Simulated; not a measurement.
**H4OSSi···NH3: density, localisation and related maps**

```yaml
atoms:
  - { symbol: Si, position_ang: [-0.2192, 0.7294, -0.2287] }
  - { symbol: N, position_ang: [-0.3688, -1.8262, 0.0727] }
  - { symbol: H, position_ang: [-0.4621, 0.2092, -1.5896] }
  - { symbol: H, position_ang: [-1.3219, 0.5152, 0.7412] }
  - { symbol: O, position_ang: [-0.1583, 2.3679, -0.5147] }
  - { symbol: H, position_ang: [-0.2595, -2.1410, 1.0295] }
  - { symbol: S, position_ang: [1.6999, 0.2107, 0.6043] }
  - { symbol: H, position_ang: [0.3313, -2.2956, -0.4895] }
  - { symbol: H, position_ang: [-1.2817, -2.1235, -0.2500] }
  - { symbol: H, position_ang: [-0.1970, 2.9355, 0.2563] }
  - { symbol: H, position_ang: [2.2371, 1.4183, 0.3685] }
```

The product side of a reaction path; geometry: PBE0-D4/def2-TZVP.

Computed with RKS PBE0-D4/def2-TZVPP.

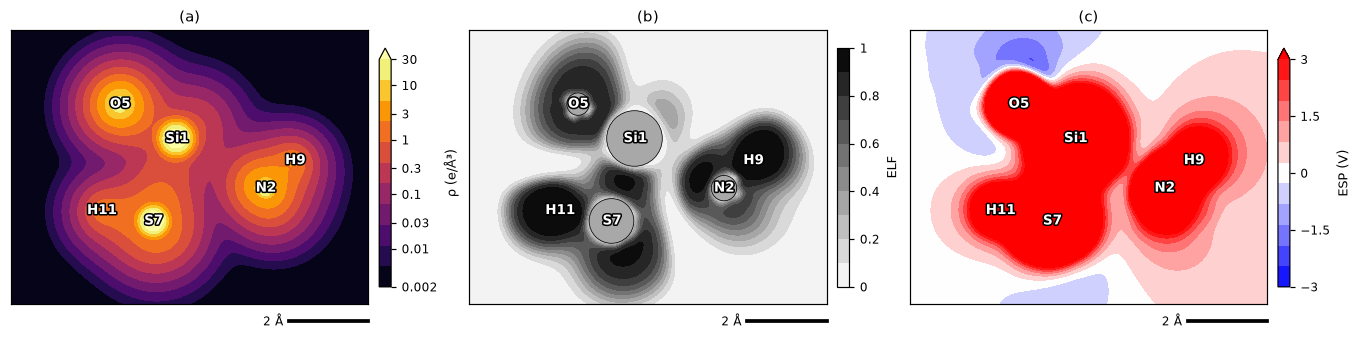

Figure 1. (a) electron density; (b) electron localisation function; (c) electrostatic potential on the plane of atoms O5, Si1 and S7. Grey discs cover the atomic cores in the ELF map.

**Describe what can be read from this map.**

Atoms in the plane: Si, N, O, S and H. Si1···N2 (2.58 Å): the density falls to about 0.18 e/Å³ on the way; the ELF is about 0.30 at the midpoint. Si–O (1.66 Å): the density is about 1.1 e/Å³ at the midpoint; the ELF peaks at about 0.90 between the atoms (a polar covalent bond). Si–S (2.16 Å): the density is about 0.82 e/Å³ at the midpoint; the ELF peaks at about 0.95 between the atoms (a covalent bond). N–H (1.01 Å): the density is about 2.9 e/Å³ at the midpoint; the ELF climbs to about 1 towards the hydrogen, as it does in any bond to H: an ordinary covalent bond to hydrogen. S–H (1.34 Å): ρ at the midpoint is about 1.5 e/Å³; the ELF climbs to about 1 towards the hydrogen. The ELF also peaks beside S7 and O5, away from the bonds: lone-pair regions. Outside the dense part of the complex the potential is most negative (−1.9 V) near O5.

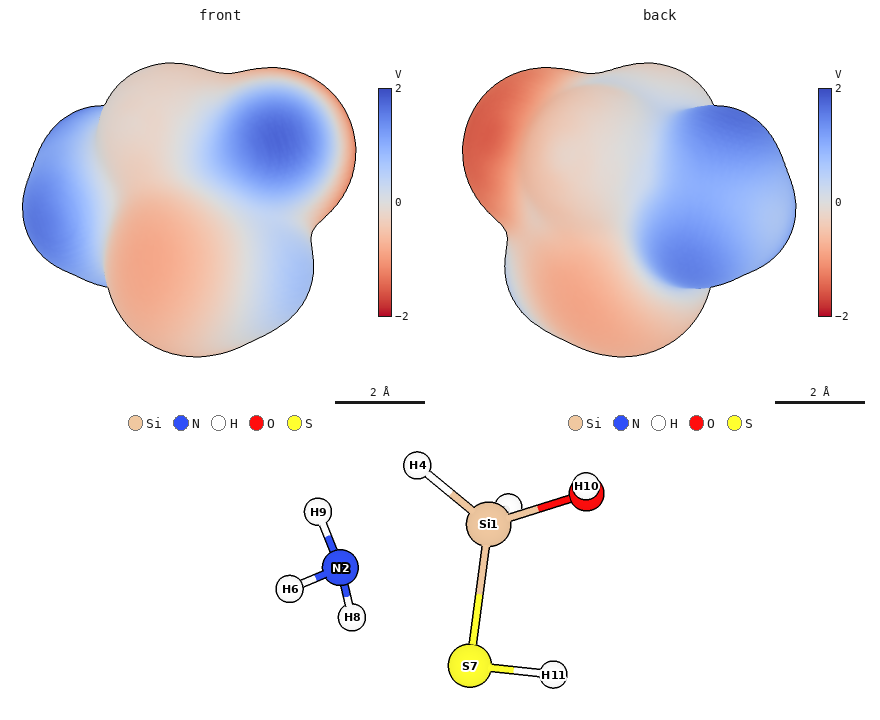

Figure 2. The molecular electrostatic potential painted on the density surface at 0.001 e/bohr³, seen from the front and from behind; the colour scale runs from red (negative) to blue (positive). The bare structure is drawn below in the same view.

**Which sites attract a positive test charge, and which a negative one?**

A positive charge is drawn to the negative regions and a negative charge to the positive ones. The most negative region (about −1.5 V) lies over O5, the most positive (about +1.7 V) over H10. O5 is a likely acceptor of a hydrogen bond.

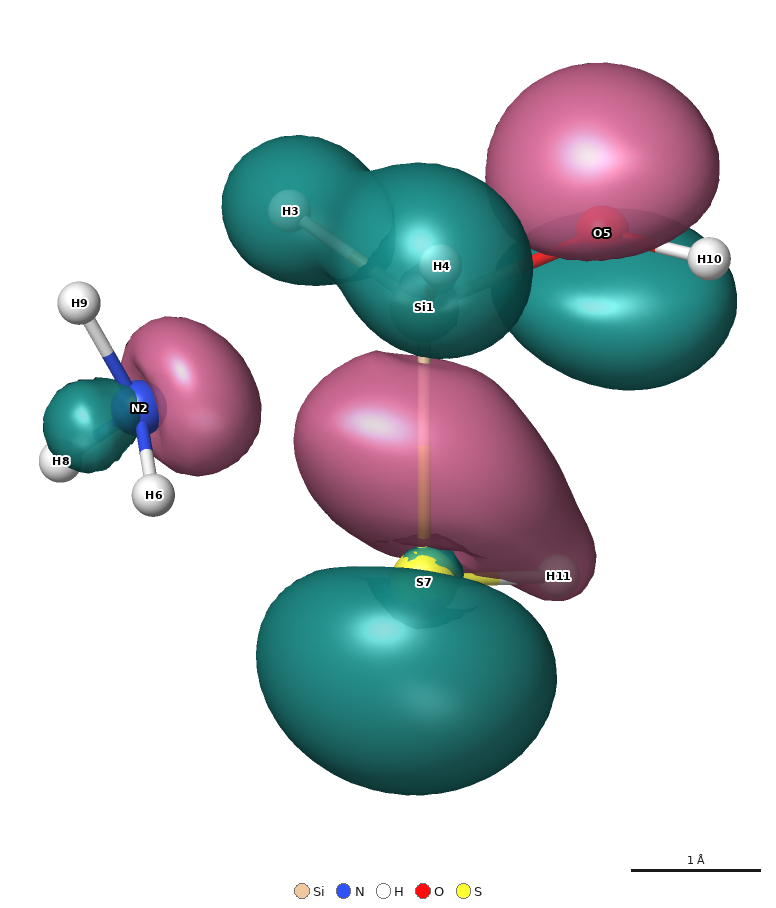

Figure 3. The HOMO−1 at ±0.1 Å⁻³ᐟ² (teal and pink are the two phases), seen at a tilt.

**Where does this orbital lie, and at what energy?**

Its weight (Hirshfeld) is mainly on S7 (about 35 %), O5 (about 35 %) and Si1 (about 10 %); largely a combination of lone pairs on S7 and O5. Its energy is −8.01 eV.

Run time: a run of the PBE0-D4/def2-TZVPP calculation behind this (11 atoms in its input) took 2.4 s on 4 threads of Arm Neoverse V2. Launch command: `dft run in.yaml --threads 4 --pin off --events-out ev --progress --plain --max-ram 9574MiB`. The host was shared, so the time is rough. The program was a development build.
